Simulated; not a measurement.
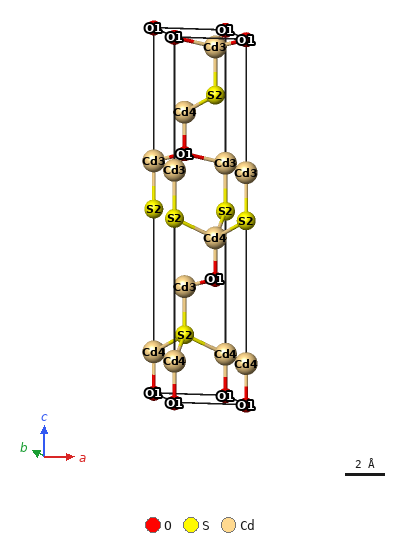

*The structure as given in the input (ball-and-stick view of the cell 3 times as large as that of the calculation, set on its symmetry axes, seen slightly off an axis; atoms are numbered from 1 in the order of the input). An atom can appear more than once, as a periodic image.*

Near neighbours in the periodic cell (some may lie outside the picture): O has 4 Cd at 2.18 to 2.29 Å; S has 4 Cd at 2.48 to 2.53 Å; Cd has 3 O at 2.29 Å and 1 S at 2.53 Å; Cd has 1 O at 2.18 Å and 3 S at 2.48 Å.

## Cd$_{2}$SO: molecular dynamics (part 1 of 2)

The run: molecular dynamics of Cd$_{2}$SO (4 atoms in the cell). Method and program: DFT, PBEsol, plane waves, PAW, no spin polarisation.

The structure was built on a prototype by a generator; it need not be a known phase. The geometry comes from this level: r2SCAN. It belongs to a series of runs on one base structure; here: nve at 1700 K. Figures and captions count atoms from 1; the log counts them from 0 in places.

## Log
```
Warning: md: disabling space-group detection — thermal motion breaks the input geometry's symmetry, so no spatial operation reduces the k-mesh or symmetrises the density; time reversal is kept, so that k and −k are solved as one point where they differ and the mesh holds both, and exact exchange and, on two spinor components, a DFT+U term hold to it where the run has them: on two components no moment then forms, and a state that bears one, which a typed moment (crystal.atoms[].spin; refused beside efield: under a hybrid functional) reaches, can lie lower, under hf by electronvolts; crystal.symmetry.detect: false (a key that needs symmetry detection or time reversal refuses this as the deck is read) with time_reversal: false beside it drops time reversal too
basis.fft_grid_basis auto: the FFT boxes are laid along the combinations [[1, 0, -1], [0, 1, -1], [0, 0, 1]] of the cell's own vectors, 3.842, 3.842 and 6.773 Å long. The dense box has 27×27×48 points. Along the cell's own vectors, as sized, it would have 48×48×48, 3.16 times as many. Of the 6 symmetry operations that the crystal satisfies within crystal.symmetry.tolerance (time reversal apart; of a slab, those that keep its plane) the dense box along the cell's own vectors carries 6, and the one as laid loses 4 of those. basis.fft_grid_basis: typed keeps the cell's own vectors: state it where this run's energies or levels are differenced outside the engine with another run's, or held beside a run that keeps those vectors.
band count auto-derived: 33 (N_el = 52.0; filled up to band 26; 32 by the electrons, moments and atoms)
Engine: dft, aarch64-unknown-linux-gnu
Pseudopotentials: kind: paw
Pseudopotential: O, paw, valence charge 6, recommended cutoff 420 eV (normal), O.paw
Pseudopotential: S, paw, valence charge 6, recommended cutoff 420 eV (normal), S.paw
Pseudopotential: Cd, paw, valence charge 20, recommended cutoff 420 eV (normal), Cd.paw
Functional definition: PBEsol
  exchange = pbesol_x
  correlation = pbesol_c
Crystal: 4 atoms, lattice volume = 81.831 Å³
Basis set: ecut = 420 eV, 1605 PW (Γ), FFT grids on a1−a3, a2−a3, a3, exchange–correlation on 54×54×96 points (8 copies of the dense FFT grid, shifted against one another)
Bands: 33, of which v1, the nominal top of the filled ones, is band 26 counted from 1 (25 counted from 0)
Symmetry: 1 space group operations
k-points: 36 of 64 (time reversal used)
Non-local potential: O, projectors of the file, l = 0: 2, l = 1: 2, l = 2: 1
Non-local potential: S, projectors of the file, l = 0: 2, l = 1: 2, l = 2: 2
Non-local potential: Cd, projectors of the file, l = 0: 3, l = 1: 2, l = 2: 2, l = 3: 1
PAW form: soft (Blöchl's): semilocal exchange-correlation on the pseudo side does not see the compensation charge
PAW frozen core: O, regenerated for the run's functional, and the local potential with it (the file was generated under x = pbe(κ = 0.804, μ = 0.2195149727645171), c = pbe(β = 0.06672455060314922))
PAW frozen core: S, regenerated for the run's functional, and the local potential with it (the file was generated under x = pbe(κ = 0.804, μ = 0.2195149727645171), c = pbe(β = 0.06672455060314922))
PAW frozen core: Cd, regenerated for the run's functional, and the local potential with it (the file was generated under x = pbe(κ = 0.804, μ = 0.2195149727645171), c = pbe(β = 0.06672455060314922))
PAW one-centre angular grid: O, 110 points (default); XC on 64 Gauss nodes
PAW one-centre angular grid: S, 110 points (default); XC on 64 Gauss nodes
PAW one-centre angular grid: Cd, 590 points (default); XC on 64 Gauss nodes
Initial density: superposition of atomic densities (neutral atoms: chi_scale 0, normalization atom), corrected by the library's trained network
Initial wavefunctions: pseudopotential atomic-orbital guess
Functional: x = pbesol(κ = 0.804, μ = 0.12345679012345678), c = pbesol(β = 0.046)
SCF iter   1: F=—  HF=-17814.233567 eV  |F-HF|=—  |Δ(HF+E_count)|=         —  Δρ=1.03e-2  dr2=8.30e-2  ethr=1.77e-3  ⟨swp⟩=6.2  Hψ=4690  notcnv=0
preconditioner: auto → Resta (q_TF=auto, 2.530 Å⁻¹)  ε∞=4.8  [insulator: Δε(μ)=0.495 eV  Ē_g=12.569 eV  σ=0.146 eV  W_gap=0.69  n_scr=28 (ndim 8)  ℏωp=24.6 eV  f_vac=0.118  D(μ)=0.29/eV (n_scr^D=0)  ε∞_Penn≈4.8]
SCF iter   2: F=—  HF=-17814.217372 eV  |F-HF|=—  |Δ(HF+E_count)|=   1.62e-2  Δρ=4.26e-3  dr2=1.52e-2  ethr=1.60e-4  ⟨swp⟩=2.0  Hψ=2219  notcnv=0
SCF iter   3: F=—  HF=-17814.214707 eV  |F-HF|=—  |Δ(HF+E_count)|=   2.67e-3  Δρ=1.37e-3  dr2=2.01e-3  ethr=2.92e-5  ⟨swp⟩=2.0  Hψ=1783  notcnv=0
SCF iter   4: F=—  HF=-17814.214373 eV  |F-HF|=—  |Δ(HF+E_count)|=   3.33e-4  Δρ=4.66e-4  dr2=2.52e-4  ethr=3.87e-6  ⟨swp⟩=2.0  Hψ=1300  notcnv=0
SCF iter   5: F=—  HF=-17814.214396 eV  |F-HF|=—  |Δ(HF+E_count)|=   2.21e-5  Δρ=1.45e-4  dr2=2.43e-5  ethr=4.85e-7  ⟨swp⟩=2.1  Hψ=1546  notcnv=0
SCF iter   6: F=—  HF=-17814.214435 eV  |F-HF|=—  |Δ(HF+E_count)|=   3.93e-5  Δρ=4.29e-5  dr2=1.73e-6  ethr=4.68e-8  ⟨swp⟩=2.0  Hψ=1762  notcnv=0
SCF iter   7: F=—  HF=-17814.214423 eV  |F-HF|=—  |Δ(HF+E_count)|=   1.17e-5  Δρ=8.57e-6  dr2=7.68e-8  ethr=3.33e-9  ⟨swp⟩=2.0  Hψ=1770  notcnv=0
SCF iter   8: F=—  HF=-17814.214423 eV  |F-HF|=—  |Δ(HF+E_count)|=   1.26e-7  Δρ=2.37e-6  dr2=4.98e-9  ethr=1.48e-10  ⟨swp⟩=2.0  Hψ=1716  notcnv=0
SCF iter   9: F=-17814.214423 eV  HF=-17814.214423 eV  |F-HF|=4.66e-10  |Δ(HF+E_count)|=   6.12e-9  Δρ=1.27e-6  dr2=1.09e-9  ethr=7.69e-12  ⟨swp⟩=4.0  Hψ=3791  notcnv=0
SCF 1 converged in 9 iterations: F = -17814.214423 eV  dr2 = 1.09e-9
  greatest PAW one-centre occupation: 1.000 electrons in one spin orbital (limit 2), on the Cd atom at site 3 (counted from 0), in its partial waves of l = 0
md step     0: t =     0.00 fs  T =  1700.0 K  F+E_penalty+E_count = -17814.21442326 eV  E_kin = 0.659226 eV  conserved = -17813.55519727 eV  (9 SCF iters)
Initial density: handed on by an earlier stage of this run
Initial wavefunctions: those handed on with the density
iter 1 solved again at ethr=6.25e-6 eV; its pass at ethr=3.10e-3 eV (dr2=3.25e-3 eV) is discarded
SCF iter   1: F=—  HF=-17814.210387 eV  |F-HF|=—  |Δ(HF+E_count)|=         —  Δρ=2.92e-3  dr2=3.08e-3  ethr=6.25e-6  ⟨swp⟩=2.0  Hψ=6134  notcnv=0
preconditioner: auto → Resta (q_TF=auto, 2.530 Å⁻¹)  ε∞=4.8  [insulator: Δε(μ)=0.503 eV  Ē_g=12.623 eV  σ=0.146 eV  W_gap=0.69  n_scr=28 (ndim 8)  ℏωp=24.6 eV  f_vac=0.109  D(μ)=0.29/eV (n_scr^D=0)  ε∞_Penn≈4.8]
SCF iter   2: F=—  HF=-17814.209514 eV  |F-HF|=—  |Δ(HF+E_count)|=   8.73e-4  Δρ=1.31e-3  dr2=6.73e-4  ethr=5.93e-6  ⟨swp⟩=2.0  Hψ=1421  notcnv=0
SCF iter   3: F=—  HF=-17814.209370 eV  |F-HF|=—  |Δ(HF+E_count)|=   1.44e-4  Δρ=3.08e-4  dr2=6.49e-5  ethr=1.29e-6  ⟨swp⟩=2.0  Hψ=1817  notcnv=0
SCF iter   4: F=—  HF=-17814.209356 eV  |F-HF|=—  |Δ(HF+E_count)|=   1.36e-5  Δρ=1.59e-4  dr2=2.44e-5  ethr=1.25e-7  ⟨swp⟩=2.0  Hψ=1822  notcnv=0
SCF iter   5: F=—  HF=-17814.209325 eV  |F-HF|=—  |Δ(HF+E_count)|=   3.15e-5  Δρ=6.92e-5  dr2=4.63e-6  ethr=4.69e-8  ⟨swp⟩=1.1  Hψ=1191  notcnv=0
SCF iter   6: F=—  HF=-17814.209329 eV  |F-HF|=—  |Δ(HF+E_count)|=   3.96e-6  Δρ=1.72e-5  dr2=3.12e-7  ethr=8.90e-9  ⟨swp⟩=2.3  Hψ=1497  notcnv=0
SCF iter   7: F=—  HF=-17814.209329 eV  |F-HF|=—  |Δ(HF+E_count)|=   3.00e-8  Δρ=3.22e-6  dr2=1.22e-8  ethr=6.01e-10  ⟨swp⟩=3.0  Hψ=2076  notcnv=0
SCF iter   8: F=-17814.209329 eV  HF=-17814.209329 eV  |F-HF|=5.35e-10  |Δ(HF+E_count)|=   9.41e-9  Δρ=1.06e-6  dr2=1.29e-9  ethr=7.69e-12  ⟨swp⟩=4.0  Hψ=3821  notcnv=0
SCF 2 converged in 8 iterations: F = -17814.209329 eV  dr2 = 1.29e-9
md step     1: t =     2.00 fs  T =  1686.9 K  F+E_penalty+E_count = -17814.20932893 eV  E_kin = 0.654164 eV  conserved = -17813.55516455 eV  (8 SCF iters)
[... from here on the SCF iterations and repeated set-up lines of each step are left out, up to the last step ...]
SCF 3 converged in 8 iterations: F = -17814.194774 eV  dr2 = 1.07e-9
md step     2: t =     4.00 fs  T =  1649.5 K  F+E_penalty+E_count = -17814.19477394 eV  E_kin = 0.639662 eV  conserved = -17813.55511192 eV  (8 SCF iters)
SCF 4 converged in 8 iterations: F = -17814.171546 eV  dr2 = 1.26e-9
md step     3: t =     6.00 fs  T =  1589.8 K  F+E_penalty+E_count = -17814.17154611 eV  E_kin = 0.616508 eV  conserved = -17813.55503785 eV  (8 SCF iters)
SCF 5 converged in 8 iterations: F = -17814.140792 eV  dr2 = 1.16e-9
md step     4: t =     8.00 fs  T =  1510.8 K  F+E_penalty+E_count = -17814.14079235 eV  E_kin = 0.585850 eV  conserved = -17813.55494236 eV  (8 SCF iters)
SCF 6 converged in 5 iterations: F = -17814.104009 eV  dr2 = 9.57e-10
md step     5: t =    10.00 fs  T =  1416.2 K  F+E_penalty+E_count = -17814.10400916 eV  E_kin = 0.549180 eV  conserved = -17813.55482876 eV  (5 SCF iters)
SCF 7 converged in 4 iterations: F = -17814.062986 eV  dr2 = 9.95e-10
md step     6: t =    12.00 fs  T =  1310.7 K  F+E_penalty+E_count = -17814.06298578 eV  E_kin = 0.508282 eV  conserved = -17813.55470419 eV  (4 SCF iters)
SCF 8 converged in 4 iterations: F = -17814.019688 eV  dr2 = 6.35e-10
md step     7: t =    14.00 fs  T =  1199.4 K  F+E_penalty+E_count = -17814.01968785 eV  E_kin = 0.465109 eV  conserved = -17813.55457891 eV  (4 SCF iters)
SCF 9 converged in 4 iterations: F = -17813.976091 eV  dr2 = 2.71e-9
md step     8: t =    16.00 fs  T =  1087.3 K  F+E_penalty+E_count = -17813.97609115 eV  E_kin = 0.421626 eV  conserved = -17813.55446493 eV  (4 SCF iters)
SCF 10 converged in 4 iterations: F = -17813.933999 eV  dr2 = 5.28e-10
md step     9: t =    18.00 fs  T =   979.0 K  F+E_penalty+E_count = -17813.93399895 eV  E_kin = 0.379627 eV  conserved = -17813.55437187 eV  (4 SCF iters)
SCF 11 converged in 9 iterations: F = -17813.894890 eV  dr2 = 1.27e-9
md step    10: t =    20.00 fs  T =   878.3 K  F+E_penalty+E_count = -17813.89488955 eV  E_kin = 0.340585 eV  conserved = -17813.55430448 eV  (9 SCF iters)
SCF 12 converged in 4 iterations: F = -17813.859835 eV  dr2 = 1.87e-9
md step    11: t =    22.00 fs  T =   788.0 K  F+E_penalty+E_count = -17813.85983474 eV  E_kin = 0.305572 eV  conserved = -17813.55426309 eV  (4 SCF iters)
SCF 13 converged in 4 iterations: F = -17813.829500 eV  dr2 = 1.10e-9
md step    12: t =    24.00 fs  T =   709.8 K  F+E_penalty+E_count = -17813.82950018 eV  E_kin = 0.275257 eV  conserved = -17813.55424364 eV  (4 SCF iters)
SCF 14 converged in 4 iterations: F = -17813.804202 eV  dr2 = 1.36e-9
md step    13: t =    26.00 fs  T =   644.6 K  F+E_penalty+E_count = -17813.80420244 eV  E_kin = 0.249961 eV  conserved = -17813.55424166 eV  (4 SCF iters)
SCF 15 converged in 3 iterations: F = -17813.783973 eV  dr2 = 3.14e-9
md step    14: t =    28.00 fs  T =   592.4 K  F+E_penalty+E_count = -17813.78397298 eV  E_kin = 0.229717 eV  conserved = -17813.55425569 eV  (3 SCF iters)
SCF 16 converged in 3 iterations: F = -17813.768585 eV  dr2 = 2.11e-9
md step    15: t =    30.00 fs  T =   552.6 K  F+E_penalty+E_count = -17813.76858548 eV  E_kin = 0.214298 eV  conserved = -17813.55428728 eV  (3 SCF iters)
SCF 17 converged in 4 iterations: F = -17813.757536 eV  dr2 = 1.74e-9
md step    16: t =    32.00 fs  T =   524.0 K  F+E_penalty+E_count = -17813.75753602 eV  E_kin = 0.203197 eV  conserved = -17813.55433932 eV  (4 SCF iters)
SCF 18 converged in 4 iterations: F = -17813.750009 eV  dr2 = 7.87e-10
md step    17: t =    34.00 fs  T =   504.4 K  F+E_penalty+E_count = -17813.75000874 eV  E_kin = 0.195596 eV  conserved = -17813.55441241 eV  (4 SCF iters)
SCF 19 converged in 3 iterations: F = -17813.744885 eV  dr2 = 2.88e-9
md step    18: t =    36.00 fs  T =   491.0 K  F+E_penalty+E_count = -17813.74488477 eV  E_kin = 0.190384 eV  conserved = -17813.55450072 eV  (3 SCF iters)
SCF 20 converged in 4 iterations: F = -17813.740846 eV  dr2 = 1.29e-9
md step    19: t =    38.00 fs  T =   480.3 K  F+E_penalty+E_count = -17813.74084570 eV  E_kin = 0.186255 eV  conserved = -17813.55459051 eV  (4 SCF iters)
iter 1 solved again at ethr=5.24e-6 eV; its pass at ethr=3.10e-3 eV (dr2=2.73e-3 eV) is discarded
SCF iter   1: F=—  HF=-17813.737014 eV  |F-HF|=—  |Δ(HF+E_count)|=         —  Δρ=1.95e-3  dr2=1.65e-3  ethr=5.24e-6  ⟨swp⟩=2.1  Hψ=5727  notcnv=0
preconditioner: auto → Kerker (q_TF=auto, 2.530 Å⁻¹)  [metal: Δε(μ)=0.224 eV  Ē_g=12.661 eV  σ=0.146 eV  W_gap=0.36  n_scr=28 (ndim 8)  ℏωp=24.6 eV  f_vac=0.091  D(μ)=0.43/eV (n_scr^D=0)]
SCF iter   2: F=—  HF=-17813.736699 eV  |F-HF|=—  |Δ(HF+E_count)|=   3.15e-4  Δρ=9.69e-4  dr2=5.35e-4  ethr=3.18e-6  ⟨swp⟩=1.8  Hψ=1232  notcnv=0
SCF iter   3: F=—  HF=-17813.736607 eV  |F-HF|=—  |Δ(HF+E_count)|=   9.17e-5  Δρ=3.45e-4  dr2=1.18e-4  ethr=1.03e-6  ⟨swp⟩=2.0  Hψ=1772  notcnv=0
SCF iter   4: F=—  HF=-17813.736589 eV  |F-HF|=—  |Δ(HF+E_count)|=   1.74e-5  Δρ=9.89e-5  dr2=3.05e-5  ethr=2.28e-7  ⟨swp⟩=2.0  Hψ=1789  notcnv=0
SCF iter   5: F=—  HF=-17813.736586 eV  |F-HF|=—  |Δ(HF+E_count)|=   3.88e-6  Δρ=3.86e-5  dr2=4.52e-6  ethr=5.86e-8  ⟨swp⟩=1.9  Hψ=1252  notcnv=0
SCF iter   6: F=—  HF=-17813.736587 eV  |F-HF|=—  |Δ(HF+E_count)|=   1.80e-6  Δρ=1.77e-5  dr2=5.22e-7  ethr=8.69e-9  ⟨swp⟩=2.6  Hψ=1667  notcnv=0
SCF iter   7: F=—  HF=-17813.736587 eV  |F-HF|=—  |Δ(HF+E_count)|=   1.24e-7  Δρ=8.85e-6  dr2=8.47e-8  ethr=1.00e-9  ⟨swp⟩=2.0  Hψ=2049  notcnv=0
SCF iter   8: F=—  HF=-17813.736588 eV  |F-HF|=—  |Δ(HF+E_count)|=   2.53e-8  Δρ=3.56e-6  dr2=1.41e-8  ethr=1.63e-10  ⟨swp⟩=2.0  Hψ=2028  notcnv=0
SCF iter   9: F=-17813.736588 eV  HF=-17813.736588 eV  |F-HF|=2.15e-10  |Δ(HF+E_count)|=   7.96e-9  Δρ=8.77e-7  dr2=1.32e-9  ethr=7.69e-12  ⟨swp⟩=4.0  Hψ=3823  notcnv=0
SCF 21 converged in 9 iterations: F = -17813.736588 eV  dr2 = 1.32e-9
md step    20: t =    40.00 fs  T =   469.1 K  F+E_penalty+E_count = -17813.73658753 eV  E_kin = 0.181925 eV  conserved = -17813.55466209 eV  (9 SCF iters)
```

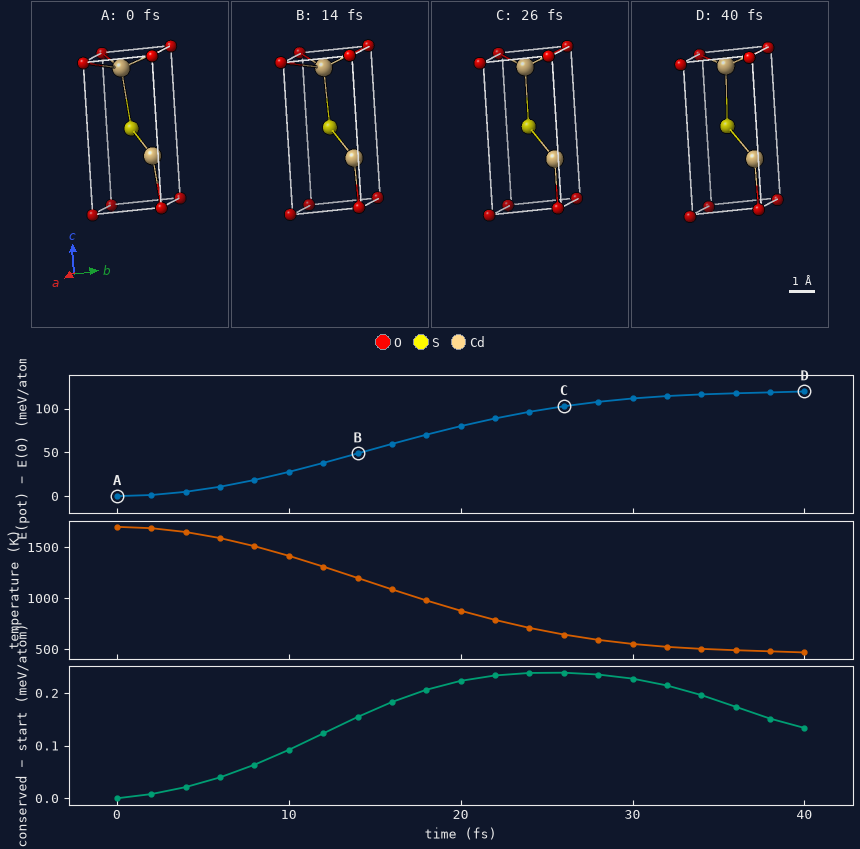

*Frames of the molecular dynamics (ball-and-stick, reduced simulation cell, seen slightly off an axis) above the curves, on which the letters mark them.*

The trajectory kept here has 21 frames over 40 fs. The temperature starts at 1700 K, ranges from 469 to 1700 K and averages 603 K over the second half. The potential energy ends 119.5 meV/atom above its first value. The conserved quantity stays within 0.24 meV/atom. With the common drift removed, the root-mean-square displacement is 0.24 Å.

```
SCF converged after 9 iterations
Free energy (F): -17813.736588 eV
Harris-Foulkes:  -17813.736588 eV  (|F-HF|=2.15e-10)
Internal energy: -17813.703400 eV  (E = F + TS)
E sigma→0 (E₀):  -17813.719994 eV
Entropy (-TS):   -0.033188 eV (-8.297 meV/atom)
Fermi energy:    8.406475 eV
--- Per-component energies (eV) ---
  E_band       = -974.473914
  E_kinetic    = 1288.811048
  E_local      = -8062.119220  (includes V_loc(G=0)·N_el)
  E_nonlocal   = 152.045512
  E_hartree    = 3694.282795
  E_xc         = -518.046777
  E_vxc        = -620.478328  (∫ρ·V_xc dr)
  E_paw        = -8765.074136  (= ΣΔE_a)
  E_vpaw       = -1121.299699  (= ΣTr[D̂ρ^β])
  E_aug_tail   = 0.002422  (compensation charges beyond the density's cutoff)
  E_ewald      = -5604.386199
  E_core_change = 0.781157  (= ΣΔE_core)
  E_smearing   = -0.033188  (= −TS)
  E_closure    = -0.000000  (closes the sum)
  Σ components = -17813.736588   (vs F -17813.736588, Δ=0.00e0)
```

Time and hardware: the PBEsol dynamics run behind this (4 atoms in its input) took 34 s on 4 threads of Arm Neoverse V1, with a peak memory of 0.44 GiB. The command was `dft run input.yaml --threads 4 --pin off --max-ram 3686MiB --backend cpu --events-out ev --progress --plain --runs-dir out`. The host was shared, and the program was a development build.
